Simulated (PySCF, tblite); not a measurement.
**C₅H₁₄AsGa: geometry, infrared bands and NMR shifts**

Aim: predict the infrared bands and NMR shifts of C₅H₁₄AsGa (`C=C[CH2][Ga@@H-]([AsH3+])[CH2]C`).

Computed with tblite 0.8.0 and PySCF 2.14.0, with density-fitted response routines of our own, on a single molecule in the gas phase. Atoms are numbered from 0 throughout.

### Step 1. The starting structure

21 atoms, charge 0, multiplicity 1; geometry from: force field or distance geometry start.

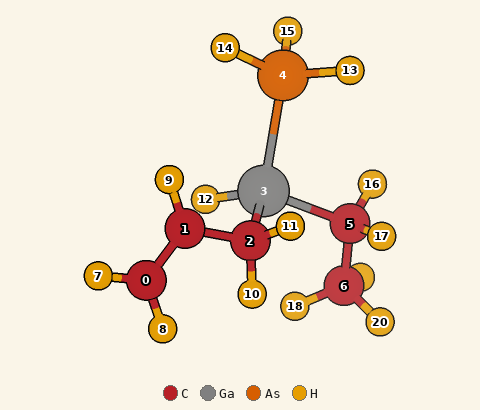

As it starts; carbon red, gallium grey, arsenic orange, hydrogen amber, atoms numbered.

### Step 2. Optimising the geometry with GFN2-xTB

What the job is given:

```
{"job": {"kind": "relax", "xc": "GFN2-xTB", "basis": "xTB"}, "charge": 0, "multiplicity": 1}
C     -2.953500    -1.629000    -0.711100
C     -2.415600    -0.610700    -0.055100
C     -1.003500    -0.773600     0.402700
Ga     0.234900     0.602200    -0.351600
As    -0.216700     2.709600     0.834500
C      2.058800     0.033300     0.267700
C      2.703900    -0.984700    -0.635800
H     -3.973600    -1.596500    -1.069700
H     -2.367500    -2.525400    -0.900900
H     -3.001700     0.290600     0.156900
H     -0.649100    -1.762000     0.017500
H     -0.951200    -0.702000     1.509800
H      0.137000     0.753500    -1.915600
H      0.202200     2.544300     2.332400
H     -1.731200     3.108900     0.718700
H      0.629600     3.886900     0.215700
H      2.696900     0.930900     0.346300
H      1.925000    -0.472300     1.272700
H      2.008600    -1.350800    -1.384900
H      3.642900    -0.588200    -1.074100
H      3.015000    -1.848100     0.023400
```

Started as:

```console
OMP_NUM_THREADS=1 python probes_run.py task.json out
```

The driver reads the jobs from task.json and runs them one after another.

Standard output:

```text
step      E/eV     max force
  0    -578.42198    1.999
  1    -578.64450    1.304
  2    -578.95945    1.843
  3    -579.21247    1.740
  4    -579.41564    0.868
  5    -579.50854    0.974
  6    -579.57037    0.805
  7    -579.61925    0.695
  8    -579.65336    0.718
  9    -579.68461    0.528
 10    -579.72129    0.487
 11    -579.75877    0.417
 12    -579.79437    0.390
 13    -579.82129    0.298
 14    -579.83992    0.358
 15    -579.85360    0.296
 16    -579.86400    0.247
 17    -579.87370    0.230
 18    -579.88287    0.202
 19    -579.89041    0.168
 20    -579.89679    0.186
 21    -579.90274    0.189
 22    -579.90744    0.183
 23    -579.91104    0.148
 24    -579.91451    0.149
 25    -579.91838    0.184
 26    -579.92269    0.173
 27    -579.92660    0.138
 28    -579.92920    0.127
 29    -579.93091    0.111
 30    -579.93269    0.107
 31    -579.93498    0.113
 32    -579.93776    0.148
 33    -579.94069    0.158
 34    -579.94339    0.132
 35    -579.94574    0.093
 36    -579.94802    0.158
 37    -579.95043    0.199
 38    -579.95302    0.184
 39    -579.95552    0.112
 40    -579.95729    0.080
 41    -579.95835    0.071
 42    -579.95922    0.089
 43    -579.96030    0.082
 44    -579.96184    0.091
 45    -579.96402    0.102
 46    -579.96699    0.160
 47    -579.97108    0.226
 48    -579.97681    0.255
 49    -579.98428    0.225
 50    -579.99300    0.226
 51    -580.00233    0.203
 52    -580.01154    0.237
 53    -579.98570    0.827
 54    -580.02479    0.232
 55    -580.03084    0.187
 56    -580.04598    0.467
 57    -580.05262    0.171
 58    -580.05779    0.118
 59    -580.06785    0.142
 60    -580.07088    0.179
 61    -580.07645    0.173
 62    -580.08026    0.122
 63    -580.08365    0.155
 64    -580.08666    0.141
 65    -580.09048    0.128
 66    -580.09344    0.224
 67    -580.09709    0.142
 68    -580.10051    0.139
 69    -580.10596    0.126
 70    -580.10881    0.124
 71    -580.11524    0.174
 72    -580.11965    0.168
 73    -580.12276    0.185
 74    -580.12560    0.149
 75    -580.12858    0.104
 76    -580.13149    0.128
 77    -580.13563    0.126
 78    -580.13883    0.087
 79    -580.14074    0.069
 80    -580.14168    0.067
 81    -580.14241    0.072
 82    -580.14322    0.071
 83    -580.14449    0.054
 84    -580.14516    0.067
 85    -580.14641    0.089
 86    -580.14755    0.079
 87    -580.14893    0.089
 88    -580.15019    0.087
 89    -580.15152    0.088
 90    -580.15288    0.077
 91    -580.15425    0.079
 92    -580.15545    0.075
 93    -580.15655    0.069
 94    -580.15768    0.080
 95    -580.15879    0.083
 96    -580.15954    0.088
 97    -580.16009    0.061
 98    -580.16048    0.039
 99    -580.16087    0.044
100    -580.16115    0.045
101    -580.16155    0.045
102    -580.16184    0.036
103    -580.16211    0.037
104    -580.16237    0.037
105    -580.16265    0.040
106    -580.16294    0.036
107    -580.16324    0.046
108    -580.16357    0.051
109    -580.16396    0.049
110    -580.16436    0.045
111    -580.16479    0.049
112    -580.16533    0.053
113    -580.16611    0.070
114    -580.16719    0.081
115    -580.16826    0.066
116    -580.16901    0.051
117    -580.16953    0.049
118    -580.17004    0.053
119    -580.17061    0.071
120    -580.17098    0.062
121    -580.17150    0.049
122    -580.17194    0.047
123    -580.17254    0.059
124    -580.17329    0.062
125    -580.17409    0.058
126    -580.17466    0.055
127    -580.17507    0.053
128    -580.17552    0.055
129    -580.17604    0.048
130    -580.17648    0.041
131    -580.17672    0.031
132    -580.17689    0.032
133    -580.17707    0.031
134    -580.17730    0.033
135    -580.17755    0.031
136    -580.17781    0.035
137    -580.17810    0.038
138    -580.17848    0.047
139    -580.17901    0.050
140    -580.17968    0.055
141    -580.18046    0.057
142    -580.18126    0.058
143    -580.18194    0.053
144    -580.18243    0.043
145    -580.18270    0.029
146    -580.18288    0.029
147    -580.18303    0.025
148    -580.18317    0.022
149    -580.18326    0.022
150    -580.18336    0.021
151    -580.18346    0.021
152    -580.18357    0.029
153    -580.18370    0.035
154    -580.18388    0.040
155    -580.18420    0.057
156    -580.18476    0.074
157    -580.18584    0.086
158    -580.18767    0.094
159    -580.18995    0.131
160    -580.19200    0.113
161    -580.19172    0.305
162    -580.19502    0.104
163    -580.19602    0.076
164    -580.19752    0.085
165    -580.19808    0.067
166    -580.19859    0.053
167    -580.19902    0.036
168    -580.19942    0.034
169    -580.19976    0.044
170    -580.20007    0.049
171    -580.20039    0.045
172    -580.20074    0.047
173    -580.20119    0.049
174    -580.20169    0.050
175    -580.20235    0.057
176    -580.20306    0.065
177    -580.20370    0.077
178    -580.20453    0.065
179    -580.20552    0.069
180    -580.20661    0.056
181    -580.20756    0.074
182    -580.20845    0.091
183    -580.20921    0.067
184    -580.21011    0.067
185    -580.21089    0.049
186    -580.21155    0.067
187    -580.21225    0.063
188    -580.21290    0.064
189    -580.21356    0.046
190    -580.21395    0.042
191    -580.21432    0.054
192    -580.21466    0.050
193    -580.21489    0.034
194    -580.21510    0.028
195    -580.21531    0.029
196    -580.21553    0.032
197    -580.21570    0.035
198    -580.21592    0.031
199    -580.21626    0.037
200    -580.21672    0.045
201    -580.21724    0.044
202    -580.21782    0.050
203    -580.21851    0.053
204    -580.21948    0.070
205    -580.22075    0.105
206    -580.22215    0.109
207    -580.22307    0.118
208    -580.22467    0.081
209    -580.22613    0.089
210    -580.22879    0.083
211    -580.23037    0.113
212    -580.23248    0.128
213    -580.23369    0.204
214    -580.23486    0.115
215    -580.23641    0.079
216    -580.23753    0.077
217    -580.23878    0.110
218    -580.24011    0.148
219    -580.24170    0.114
220    -580.24398    0.081
221    -580.24528    0.114
222    -580.24672    0.092
223    -580.24825    0.112
224    -580.24643    0.161
225    -580.24996    0.077
226    -580.25031    0.104
227    -580.25196    0.054
228    -580.25382    0.058
229    -580.25560    0.087
230    -580.25709    0.080
231    -580.25751    0.145
232    -580.25895    0.098
233    -580.25980    0.053
234    -580.26063    0.044
235    -580.26132    0.062
236    -580.26203    0.071
237    -580.26281    0.068
238    -580.26370    0.070
239    -580.26456    0.063
240    -580.26527    0.054
241    -580.26585    0.044
242    -580.26625    0.043
243    -580.26656    0.042
244    -580.26685    0.037
245    -580.26710    0.036
246    -580.26732    0.037
247    -580.26755    0.032
248    -580.26775    0.030
249    -580.26791    0.025
250    -580.26807    0.025
251    -580.26826    0.029
252    -580.26848    0.029
253    -580.26868    0.034
254    -580.26888    0.037
255    -580.26910    0.035
256    -580.26938    0.041
257    -580.26974    0.046
258    -580.27021    0.053
259    -580.27075    0.064
260    -580.27133    0.053
261    -580.27182    0.041
262    -580.27215    0.030
263    -580.27238    0.034
264    -580.27266    0.029
265    -580.27285    0.030
266    -580.27304    0.036
267    -580.27322    0.025
268    -580.27342    0.027
269    -580.27361    0.022
270    -580.27375    0.021
271    -580.27384    0.018
272    -580.27392    0.015
273    -580.27398    0.014
274    -580.27404    0.016
275    -580.27411    0.016
276    -580.27417    0.017
277    -580.27422    0.013
278    -580.27426    0.011
279    -580.27430    0.010
```

Along the way: (not every step is listed)

| step | energy from step 0 (eV) | largest force (eV/Å) |
| --- | --- | --- |
| 0 | 0.0000 | 1.9986 |
| 1 | -0.2225 | 1.3043 |
| 2 | -0.5375 | 1.8430 |
| 3 | -0.7905 | 1.7404 |
| 4 | -0.9937 | 0.8681 |
| 5 | -1.0866 | 0.9741 |
| 6 | -1.1484 | 0.8049 |
| 7 | -1.1973 | 0.6955 |
| 8 | -1.2314 | 0.7180 |
| 34 | -1.5214 | 0.1319 |
| 60 | -1.6489 | 0.1789 |
| 86 | -1.7256 | 0.0792 |
| 112 | -1.7434 | 0.0533 |
| 138 | -1.7565 | 0.0469 |
| 164 | -1.7755 | 0.0847 |
| 190 | -1.7920 | 0.0418 |
| 216 | -1.8156 | 0.0766 |
| 242 | -1.8443 | 0.0427 |
| 268 | -1.8514 | 0.0269 |
| 274 | -1.8521 | 0.0164 |
| 275 | -1.8521 | 0.0161 |
| 276 | -1.8522 | 0.0175 |
| 277 | -1.8522 | 0.0127 |
| 278 | -1.8523 | 0.0107 |
| 279 | -1.8523 | 0.0101 |

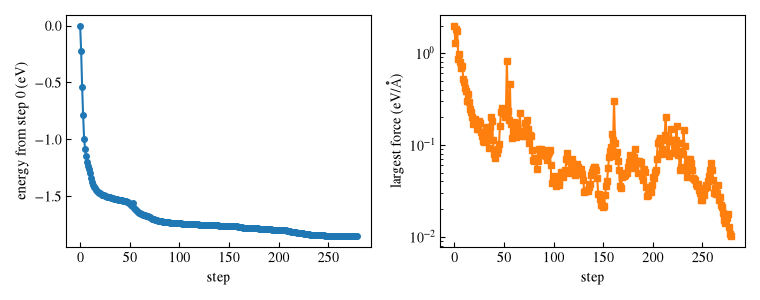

Energy and force, step by step.

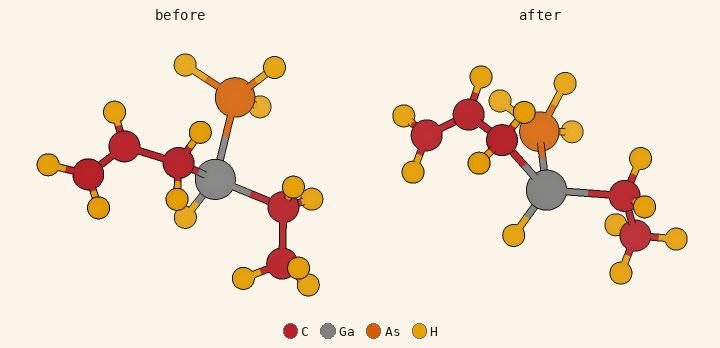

Before and after, at one scale.

Distances of close pairs at the start and the end, largest changes first:

| bond | before (Å) | after (Å) | change (Å) |
| --- | --- | --- | --- |
| Ga3–As4 | 2.460 | 2.899 | +0.439 |
| As4–H14 | 1.571 | 1.493 | -0.078 |
| As4–H15 | 1.576 | 1.501 | -0.076 |
| C2–Ga3 | 1.999 | 2.072 | +0.073 |
| As4–H13 | 1.564 | 1.492 | -0.072 |
| Ga3–C5 | 2.008 | 2.058 | +0.049 |
| C6–H20 | 1.130 | 1.091 | -0.039 |
| C5–H17 | 1.133 | 1.096 | -0.037 |

The next job starts from the end point, and lists it.

### Step 3. Infrared spectrum with GFN2-xTB

What the job is given:

```
{"job": {"kind": "ir", "xc": "GFN2-xTB", "basis": "xTB"}, "charge": 0, "multiplicity": 1}
C     -3.025047    -0.405529    -0.705767
C     -2.390666    -0.378348     0.461832
C     -1.427308    -1.408628     0.913424
Ga     0.337064    -0.940366    -0.066461
As    -0.273394     1.879207    -0.356186
C      2.209001    -0.497335     0.664252
C      3.075968    -0.058299    -0.519856
H     -3.704987     0.375279    -1.007637
H     -2.913263    -1.243911    -1.377025
H     -2.542608     0.466767     1.133925
H     -1.740104    -2.402411     0.570820
H     -1.336779    -1.427013     2.004538
H      0.234237    -1.152733    -1.642312
H     -0.341876     2.274140     1.080983
H     -1.468862     2.726231    -0.640846
H      0.612170     3.063170    -0.613827
H      2.136478     0.321350     1.396440
H      2.692143    -1.332197     1.185487
H      3.182591    -0.876481    -1.235772
H      2.604422     0.781262    -1.044761
H      4.071899     0.252790    -0.201724
```

Standard output:

```text
mode    cm-1     km/mol
  1      22.8      0.22
  2      50.7      0.61
  3      62.2      0.65
  4      69.4      0.43
  5      80.1      1.03
  6      94.7      3.33
  7      99.4      1.47
  8     113.4      5.65
  9     128.9      1.39
 10     179.5      0.30
 11     193.3      2.12
 12     198.8      1.61
 13     201.8      1.81
 14     411.6      5.94
 15     419.2     21.35
 16     440.6    156.85
 17     469.7    153.00
 18     527.9     57.44
 19     603.5     87.51
 20     642.6     47.19
 21     674.3     87.19
 22     841.4     22.41
 23     911.5      9.23
 24     944.2     18.79
 25     971.1     14.03
 26     974.0    337.81
 27     985.8     34.51
 28    1013.3     20.82
 29    1019.5    113.03
 30    1030.8     29.94
 31    1032.2     71.41
 32    1071.5     56.00
 33    1169.4     15.39
 34    1207.7     15.37
 35    1214.6      5.13
 36    1278.1      6.78
 37    1393.2      4.69
 38    1401.0      1.72
 39    1432.7      3.87
 40    1452.6     20.31
 41    1478.3     25.63
 42    1488.5      4.93
 43    1503.8    363.09
 44    1665.3     52.30
 45    1919.6    632.18
 46    1971.0    623.82
 47    1986.8    359.01
 48    2848.5     64.85
 49    2893.7     30.46
 50    2904.5     38.38
 51    2911.1     10.40
 52    2914.2     95.88
 53    2947.6     81.19
 54    2972.1     31.56
 55    2985.8     62.04
 56    3069.3     13.77
 57    3100.4     47.97
```

Which atoms move in the most intense modes:

| cm⁻¹ | km/mol | atoms |
| --- | --- | --- |
| 441 | 156.8 | H12 76 % |
| 470 | 153.0 | C5 29 %, Ga3 24 %, H12 17 % |
| 974 | 337.8 | H14 34 %, H13 31 %, H15 31 % |
| 1020 | 113.0 | H14 45 %, H15 34 %, H13 19 % |
| 1504 | 363.1 | H12 82 % |
| 1920 | 632.2 | H15 97 % |
| 1971 | 623.8 | H14 83 %, H13 16 % |
| 1987 | 359.0 | H13 82 %, H14 16 % |

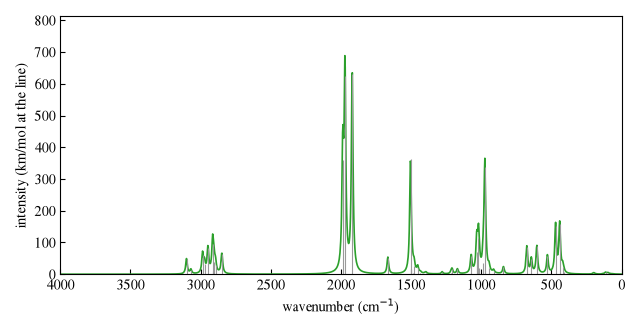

The infrared spectrum from these modes, unscaled. Lines are broadened to a width of 14 cm⁻¹ (Lorentzian).

### Step 4. Nuclear shieldings: PBE0/pcSseg-1

Same as in step 3 but for these lines:

```diff
@@ -1,2 +1,2 @@
-{"job": {"kind": "ir", "xc": "GFN2-xTB", "basis": "xTB"}, "charge": 0, "multiplicity": 1}
+{"job": {"kind": "nmr", "xc": "PBE0", "basis": "pcSseg-1"}, "charge": 0, "multiplicity": 1}
 C     -3.025047    -0.405529    -0.705767
```

Method: GIAO PBE0/pcSseg-1 NMR shielding, non-relativistic, gas phase.

Standard output:

```text
coarse grid: 75256 points
cycle   1  E = -4358.2521513438  dE = -1.112e+00  |g| = 1.242e+00  |ddm| = 4.048e+00
cycle   2  E = -4358.1821043280  dE =  7.005e-02  |g| = 1.321e+00  |ddm| = 1.400e+00
cycle   3  E = -4358.3871114710  dE = -2.050e-01  |g| = 1.554e-01  |ddm| = 9.212e-01
cycle   4  E = -4358.3901265897  dE = -3.015e-03  |g| = 4.391e-02  |ddm| = 1.293e-01
cycle   5  E = -4358.3903524430  dE = -2.259e-04  |g| = 8.028e-03  |ddm| = 3.592e-02
cycle   6  E = -4358.3903666474  dE = -1.420e-05  |g| = 3.296e-03  |ddm| = 1.024e-02
cycle   7  E = -4358.3903691834  dE = -2.536e-06  |g| = 1.033e-03  |ddm| = 3.438e-03
final grid: 157616 points
cycle   8  E = -4358.3903386958  dE =  3.530e-07  |g| = 1.714e-03  |ddm| = 3.539e-03
cycle   9  E = -4358.3903371853  dE =  1.510e-06  |g| = 2.947e-03  |ddm| = 3.903e-03
cycle  10  E = -4358.3903394546  dE = -2.269e-06  |g| = 1.892e-04  |ddm| = 2.493e-03
cycle  11  E = -4358.3903394629  dE = -8.334e-09  |g| = 1.287e-05  |ddm| = 1.719e-04
cycle  12  E = -4358.3903394630  dE = -2.638e-11  |g| = 3.254e-06  |ddm| = 1.541e-05
converged SCF energy = -4358.3903394630

GIAO shielding tensors (ppm)
atom      isotropic    diamagn.    paramagn.     s11        s22        s33       span
  0 C       68.937     253.515    -184.579    -41.488     88.873    159.425    200.912
  1 C       37.521     258.980    -221.459    -88.837     37.699    163.701    252.538
  2 C      157.691     252.534     -94.843    129.787    162.319    180.968     51.181
  3 Ga    1300.054    2638.861   -1338.807   1167.324   1259.330   1473.508    306.184
  4 As    1927.607    2878.719    -951.112   1860.846   1908.919   2013.055    152.209
  5 C      170.890     252.968     -82.078    160.361    171.874    180.435     20.075
  6 C      171.559     246.736     -75.177    162.901    167.589    184.186     21.285
  7 H       26.681      30.024      -3.343     22.819     26.100     31.124      8.305
  8 H       26.372      31.448      -5.076     22.187     25.413     31.515      9.328
  9 H       25.429      33.341      -7.913     21.890     25.817     28.579      6.689
 10 H       29.562      31.302      -1.739     25.562     27.120     36.005     10.444
 11 H       29.623      31.632      -2.009     26.225     27.390     35.255      9.030
 12 H       25.992      30.442      -4.450     21.386     22.218     34.372     12.985
 13 H       29.252      31.838      -2.586     22.953     23.990     40.813     17.860
 14 H       29.079      30.570      -1.491     21.100     23.719     42.418     21.318
 15 H       29.055      29.865      -0.809     20.998     23.176     42.992     21.994
 16 H       30.849      33.319      -2.470     27.376     29.783     35.389      8.013
 17 H       30.740      31.073      -0.334     25.489     28.948     37.782     12.293
 18 H       30.311      29.526       0.785     25.753     28.356     36.825     11.072
 19 H       30.607      31.518      -0.911     24.634     32.514     34.673     10.040
 20 H       30.223      27.590       2.633     25.010     27.197     38.463     13.453
```

Wall time 1.9 min (1 thread of Arm Neoverse N1, shared host); peak memory 1.2 GiB.

The references, computed at this level on geometries of the same kind, shield at (ppm): 1H TMS 31.72, 13C TMS 186.9, 75As AsH3 1989. Their shielding less the atom's gives the shift. The references are single molecules in the gas phase. Shifts against hydride references such as AlH4− lie on their own scale. Atoms listed in one row are averaged.

| atoms | environment | σ (ppm) | δ (ppm) |
| --- | --- | --- | --- |
| C1 | alkene CH | 37.5 | 149.4 |
| C0 | terminal =CH2 carbon | 68.9 | 118.0 |
| C2 | allylic sp3 CH2 bonded to Ga | 157.7 | 29.2 |
| C5 | sp3 CH2 bonded to Ga | 170.9 | 16.0 |
| C6 | methyl carbon | 171.6 | 15.4 |
| H9 | hydrogen on an alkene CH | 25.43 | 6.29 |
| H12 | hydrogen on a Ga bonded to 2 C, As | 25.99 | 5.72 |
| H8 | hydrogen on a terminal =CH2 carbon | 26.37 | 5.35 |
| H7 | hydrogen on a terminal =CH2 carbon | 26.68 | 5.04 |
| H13, H14, H15 | hydrogen on an arsenic bonded to Ga | 29.13 | 2.59 |
| H10 | hydrogen on an allylic sp3 CH2 bonded to Ga | 29.56 | 2.15 |
| H11 | hydrogen on an allylic sp3 CH2 bonded to Ga | 29.62 | 2.09 |
| H18, H19, H20 | hydrogen on a methyl carbon | 30.38 | 1.34 |
| H17 | hydrogen on an sp3 CH2 bonded to Ga | 30.74 | 0.98 |
| H16 | hydrogen on an sp3 CH2 bonded to Ga | 30.85 | 0.87 |
| Ga3 | Ga bonded to 2 C, As, H | 1300 | – |
| As4 | arsenic bonded to Ga, 3 H | 1928 | 61 |

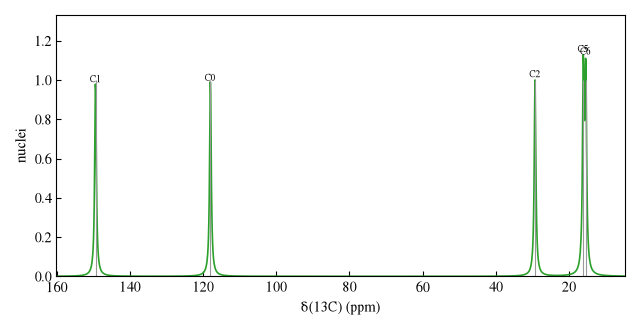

13C lines at the computed shifts, without couplings. Lines are broadened to a width of 0.54 ppm (Lorentzian).

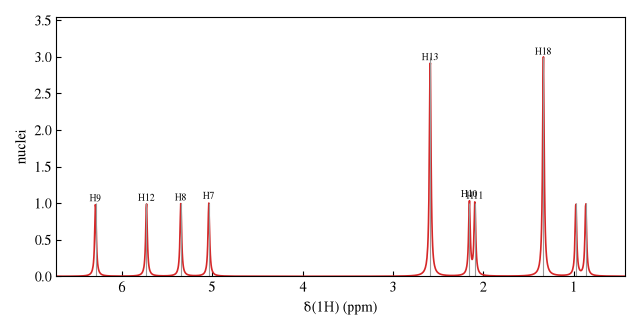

1H lines at the computed shifts, without couplings. Lines are broadened to a width of 0.02 ppm (Lorentzian).

Charges from the same density, by scheme (e):

| atoms | Mulliken | IAO | Hirshfeld | ESP fit |
| --- | --- | --- | --- | --- |
| C0 | -0.15 | -0.36 | -0.13 | -0.67 |
| C1 | -0.29 | -0.12 | -0.05 | 0.14 |
| C2 | -0.48 | -0.53 | -0.19 | -0.67 |
| Ga3 | 0.63 | 0.49 | 0.36 | 0.57 |
| As4 | -0.17 | 0.23 | 0.21 | 0.13 |
| C5 | -0.61 | -0.52 | -0.19 | -0.26 |
| C6 | -0.27 | -0.40 | -0.13 | 0.06 |

IAO charges:

C0 -0.36; C1 -0.12; C2 -0.53; Ga3 0.49; As4 0.23; C5 -0.52; C6 -0.40; H7 0.14; H8 0.14; H9 0.13; H10 0.15; H11 0.14; H12 -0.15; H13 -0.01; H14 0.00; H15 -0.01; H16 0.13; H17 0.14; H18 0.14; H19 0.12; H20 0.14

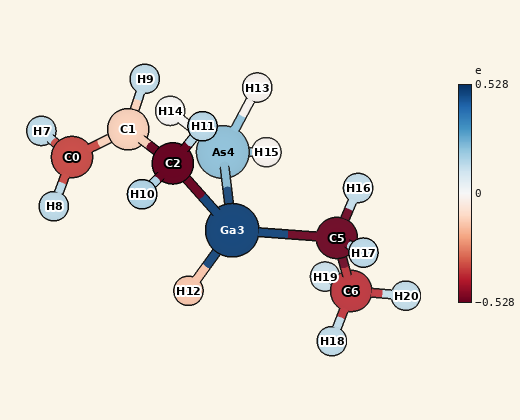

IAO charges, as colours on the atoms.

Mayer bond orders: C0–C1 1.90, C1–C2 1.05, C2–Ga3 0.79, Ga3–As4 0.20, Ga3–C5 0.84, C5–C6 1.03.

### Step 5. Summary of results

| quantity | value |
| --- | --- |
| strongest single infrared mode (GFN2-xTB) | 1920 cm⁻¹, 632 km/mol |
| zero-point energy (GFN2-xTB) | 98.1 kcal/mol |
| 13C shifts against TMS (PBE0/pcSseg-1) | 149.4, 118.0, 29.2, 16.0, 15.4 ppm |
| 1H shifts against TMS (PBE0/pcSseg-1, means over atoms taken as alike) | 6.29, 5.72, 5.35, 5.04, 2.59, 2.15, 2.09, 1.34, 0.98, 0.87 ppm |
| 75As shifts against AsH3 (PBE0/pcSseg-1) | 61 ppm |
| shieldings of Ga (PBE0/pcSseg-1) | Ga3 1300.1 ppm |

In words: Relaxing lowered the energy by 1.852 eV in 279 steps; the close pair that moved most is Ga3–As4, from 2.460 to 2.899 Å. No mode is imaginary among the 57: a minimum at this level. The strongest single mode, at 1920 cm⁻¹, moves mainly H15. GFN2-xTB is a fitted tight-binding method: band positions and strengths are rough. Its intensities can rank the bands wrongly. C1 (alkene CH) lies farthest downfield among carbon, at 149.4 ppm; as expected for a trigonal carbon in a double bond. The most deshielded hydrogen is H9 (hydrogen on an alkene CH), at 6.29 ppm: a vinylic proton, deshielded by the sp2 carbon and the C=C anisotropy. At PBE0/pcSseg-1: The largest span, 306 ppm, is at Ga3, where the paramagnetic term is -1339 ppm. Spin-orbit coupling is left out, which matters for shieldings and couplings at and beside the heavy atoms.
